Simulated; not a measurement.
# Ag3As: forces, levels, charges and fields

Aim: for Ag3As, a borrowed structure type, volume estimated, find gap or metal, charges, bonding, and the stress on the cell. The atoms and the cell stay fixed.

Method: DFT, PBEsol, no spin polarisation, plane waves, PAW.

### 1 The cell

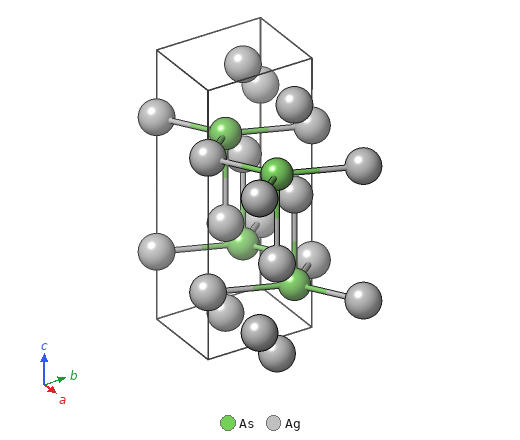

Viewed slightly off an axis; arsenic green, silver light grey. 2×1×1 cells are drawn.

Symmetry: P6_3/mmc, No. 194, hexagonal system. The conventional cell has a = 5.011 Å, b = 5.011 Å, c = 8.846 Å, α = 90.00°, β = 90.00°, γ = 120.00°. As (site symmetry -6m2) is surrounded by 11 Ag at 2.89 to 3.25 Å. Ag (site symmetry -6m2) has 3 As at 2.89 Å and 6 Ag at 3.25 Å as nearest neighbours. Around Ag (site symmetry 3m) lie 4 As at 2.95 to 3.25 Å and 7 Ag at 2.95 to 3.25 Å.

The coordinates stand in the input below.

It is a restart: the density comes from an earlier run on this cell.

### 2 Self-consistent run

Input file input.yaml:

```yaml
crystal:
  lattice:
    - [5.011116, 0.0, 0.0]
    - [-2.505558, 4.339756, 0.0]
    - [0.0, 0.0, 8.846274]
  atoms:
    - { symbol: As, position: [0.3333, 0.6667, 0.25] }
    - { symbol: As, position: [0.6666, 0.3333, 0.75] }
    - { symbol: Ag, position: [0.0, 0.0, 0.25] }
    - { symbol: Ag, position: [0.0, 0.0, 0.75] }
    - { symbol: Ag, position: [0.3333, 0.6667, 0.583] }
    - { symbol: Ag, position: [0.6666, 0.3333, 0.083] }
    - { symbol: Ag, position: [0.3333, 0.6667, 0.917] }
    - { symbol: Ag, position: [0.6667, 0.3334, 0.417] }
  symmetry: { tolerance: 0.0003 }
kpoints:
  mp_grid: { grid: [8, 8, 4], shift: [0, 0, 0] }
  band_path:
    path:
      - [0.0, 0.0, 0.0]
      - [0.4999999, 1.3e-07, 0.0]
      - [0.33333327, 0.33333353, 0.0]
      - [0.0, 0.0, 0.0]
      - [0.0, 0.0, 0.5]
      - [0.4999999, 1.3e-07, 0.5]
      - [0.33333327, 0.33333353, 0.5]
      - [0.0, 0.0, 0.5]
    npoints: 7
magnetization:
  spin_polarized: false
scf:
  occupations: { method: fermi_dirac }
  lower_state_search: "off"
  max_iter: 200
hamiltonian:
  pseudopotentials: { kind: paw }
  xc: pbesol
basis:
  ecutwfc: 420
  fft_grid_basis: typed
output:
  forces: true
  stress: true
  eigenvalues: true
  bader: true
  populations: true
  elf: true
  write_potential: true
  volumetric_format: npy
  dos:
    e_range: [-12, 8]
    de: 0.05
    projected: { site_lists: { Ag: [Ag], As: [As] } }
checkpoint:
  read: saved_state
```

The log of the run, cut to the lines that bear on the results:

```text
Warning: the atoms were moved onto the symmetric positions of the space group found under crystal.symmetry.tolerance 3.0e-4 (fractional; no operation is sought that the atoms, as they stand in a round, miss by more than twice it, and no atom is moved by as much as it), and the run uses [...]
Warning: checkpoint.read: basis.xc_grid differs: saved 1, current 2 (points along each axis for each point of the dense box; where the key is left out runs that use forces, runs that use the stress, dielectric runs by a finite field, finite-displacement phonons, runs of [...]
Warning: RAYON_NUM_THREADS=1 ignored (pool sized by the plan → 1); use --threads N
[...]
Pseudopotentials: kind: paw
Pseudopotential: As, paw, valence charge 15, recommended cutoff 420 eV (normal), As.paw
Pseudopotential: Ag, paw, valence charge 19, recommended cutoff 420 eV (normal), Ag.paw
Functional definition: PBEsol
[...]
Crystal: 8 atoms, lattice volume = 192.380 Å³
Basis set: ecut = 420 eV, 3779 PW (Γ), exchange–correlation on 72×72×120 points (8 copies of the dense FFT grid, shifted against one another)
Bands: 87, of which v1, the nominal top of the filled ones, is band 72 counted from 1 (71 counted from 0)
Symmetry: 24 space group operations
Space group: P63/mmc (ITA 194), of the structure as read, at distance tolerance 1.7e-3 Å
k-points: 30 of 256
[...]
SCF iter   1: F=—  HF=-54756.027102 eV  |F-HF|=—  |Δ(HF+E_count)|=         —  Δρ=1.30e-3  dr2=5.35e-3  ethr=3.65e-6  ⟨swp⟩=2.4  Hψ=12548  notcnv=0
[...]
SCF iter   6: F=-54756.025622 eV  HF=-54756.025622 eV  |F-HF|=4.51e-10  |Δ(HF+E_count)|=   1.03e-7  Δρ=2.88e-6  dr2=1.17e-8  ethr=6.94e-11  ⟨swp⟩=8.3  Hψ=15197  notcnv=0
[...]
NSCF: frozen V_eff on 50 k-points
SCF converged after 6 iterations
Free energy (F): -54756.025622 eV
[...]
E sigma→0 (E₀):  -54755.989511 eV
Entropy (-TS):   -0.072223 eV (-9.028 meV/atom)
Fermi energy:    10.247018 eV
[...]
--- Forces (eV/Å), atoms counted from 1 ---
  atom   1  As     0.00000000     0.00000000     0.00000000
  atom   2  As    -0.00000000    -0.00000000     0.00000000
  atom   3  Ag     0.00000000    -0.00000000     0.00000000
  atom   4  Ag    -0.00000000     0.00000000     0.00000000
  atom   5  Ag     0.00000000     0.00000000    -0.02587751
  atom   6  Ag     0.00000000    -0.00000000    -0.02587751
  atom   7  Ag     0.00000000     0.00000000     0.02587751
  atom   8  Ag     0.00000000    -0.00000000     0.02587751
[...]
--- Stress (GPa, compression-positive) ---
      -12.771297      -0.000000       0.000000
       -0.000000     -12.771297       0.000000
        0.000000       0.000000     -12.221641
  P = ⅓ Tr σ = -12.5881 GPa (-125.881 kbar)
--- Band table (eV; the first three rows and the last of 30) ---
[...]
--- Löwdin populations: 8 sites ---
  site symbol       q [e]
     0     As     15.7792
     1     As     15.7792
     2     Ag     18.6465
     3     Ag     18.6465
     4     Ag     18.6453
     5     Ag     18.6453
     6     Ag     18.6453
     7     Ag     18.6453
  spilling = 0.003940 (of n_electrons = 144.000000)
--- Bader charges: 8 sites ---
  site symbol  charge [e]  shift [e]
     0     As     -0.2794     0.0000
     1     As     -0.2794     0.0000
     2     Ag      0.0730     0.0000
     3     Ag      0.0730     0.0000
     4     Ag      0.1032     0.0000
     5     Ag      0.1032     0.0000
     6     Ag      0.1032     0.0000
     7     Ag      0.1032     0.0000
  estimated error of the sums over rays = 5.7e-4 e
```

It took 95 s on 1 thread, shared host; peak memory 0.81 GiB.

### 3 Forces and stress

The largest force is 0.026 eV/Å.

Diagonalising the stress gives -12.77, -12.77, -12.22 GPa, so P = -12.59 GPa (positive in compression).

### 4 Band structure

From bands.tsv, levels at the corners of the path, in eV from the Fermi level:

| point | band 71 | band 72 | band 73 | band 74 | band 75 | band 76 |
| --- | --- | --- | --- | --- | --- | --- |
| Γ | 0.07 | 0.07 | 0.35 | 0.35 | 2.19 | 3.44 |
| M | -1.69 | -0.42 | -0.09 | 0.75 | 2.04 | 3.08 |
| K | -1.39 | -1.39 | 0.78 | 2.12 | 2.12 | 3.46 |
| Γ | 0.07 | 0.07 | 0.35 | 0.35 | 2.19 | 3.44 |
| A | 0.22 | 0.22 | 0.22 | 0.22 | 2.72 | 2.72 |
| L | -1.11 | -1.11 | 0.06 | 0.06 | 1.63 | 1.63 |
| H | -1.04 | -1.04 | 0.89 | 0.89 | 2.37 | 2.37 |
| A | 0.22 | 0.22 | 0.22 | 0.22 | 2.72 | 2.72 |

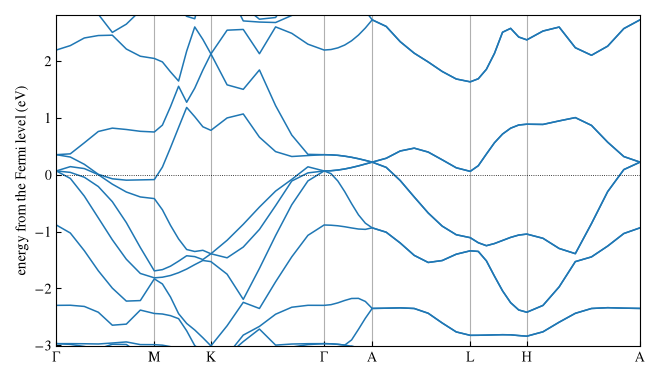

Bands along the path (those far from the Fermi level are not drawn).

### 5 Density of states

States per cell by energy window, from dos.tsv and pdos.tsv (tetrahedra; eV from the Fermi level):

| from | to | total | Ag s | Ag d | As p |
| --- | --- | --- | --- | --- | --- |
| -6.0 | -5.0 | 2.19 | 0.45 | 1.20 | 0.52 |
| -5.0 | -4.0 | 22.70 | 1.03 | 19.73 | 1.83 |
| -4.0 | -3.0 | 35.10 | 0.48 | 33.82 | 0.60 |
| -3.0 | -2.0 | 4.91 | 0.91 | 2.71 | 1.00 |
| -2.0 | -1.0 | 4.41 | 0.84 | 1.14 | 2.17 |
| -1.0 | 0.0 | 2.56 | 0.27 | 0.51 | 1.61 |
| 0.0 | 1.0 | 3.04 | 1.28 | 0.21 | 1.07 |
| 1.0 | 2.0 | 1.58 | 0.73 | 0.07 | 0.28 |
| 2.0 | 3.0 | 3.92 | 1.98 | 0.15 | 0.73 |
| 3.0 | 4.0 | 5.17 | 2.01 | 0.13 | 1.15 |
| 4.0 | 5.0 | 3.25 | 0.47 | 0.04 | 0.36 |

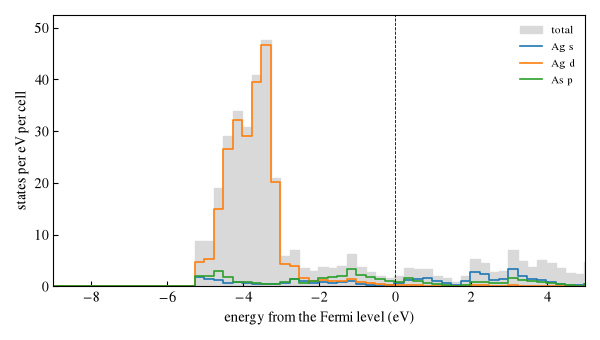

Total and projected density of states, in bins of 0.25 eV.

### 6 Charges

Gathered by element (positive charge: electrons given up):

| element | atoms | Bader charge (e) | Bader volume (Å³) | Löwdin charge (e) |
| --- | --- | --- | --- | --- |
| As | 2 | -0.28 | 24.4 | -0.78 |
| Ag | 6 | +0.07 to +0.10 | 23.6 to 24.7 | +0.35 |

Löwdin charges rest on a small set of atomic orbitals that misses 0.4 % of the electrons, so they need not add up to the cell's charge and can differ from Bader's even in sign.

### 7 Maps of the fields

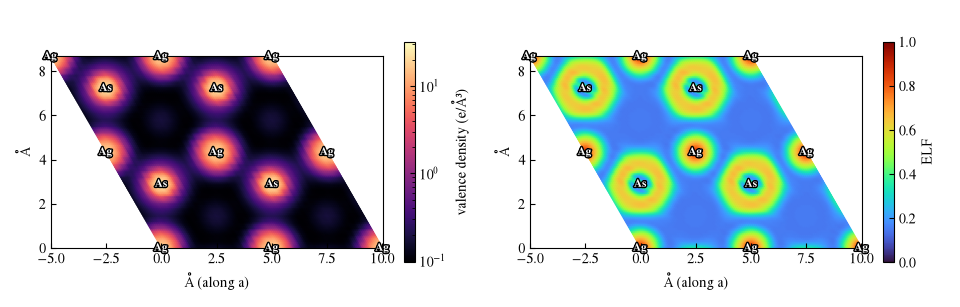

Valence density (left, log scale) and ELF (right) in the plane spanned by a and b at height 0.250 along c (axes of the input's cell); atoms within 0.2 Å are lettered, 2×2 cells. Near the nuclei they are pseudo-fields.

Scans along the contacts give these minima of the density:

| contact | length (Å) | minimum at (fraction) | density (e/Å³) | ELF |
| --- | --- | --- | --- | --- |
| As1–Ag3 | 2.893 | 0.50 | 0.229 | 0.28 |
| Ag5–Ag7 | 2.955 | 0.50 | 0.185 | 0.15 |

### 8 What came out

| quantity | value |
| --- | --- |
| largest force | 0.026 eV/Å on Ag |
| pressure | -12.6 GPa |
| formation energy (elements from separate runs) | 0.44 eV/atom |
| character | metal |
| density of states, mean within 0.25 eV of the Fermi level | 1.8 per eV per cell |
| Bader charges | As -0.28, Ag +0.07 to +0.10 e |

The cell is metallic; within 0.25 eV of the Fermi level the density of states averages 1.8 per eV per cell, mostly As p (48 %) and Ag s (30 %). The atoms are nearly at rest. Against the elements' reference phases (As grey arsenic (A7), Ag fcc; separate runs with the same functional) the formation energy is 0.44 eV per atom, so at this geometry it is not bound against them. Ag loses most charge (+0.09 e on average) and As gains most (-0.28 e).
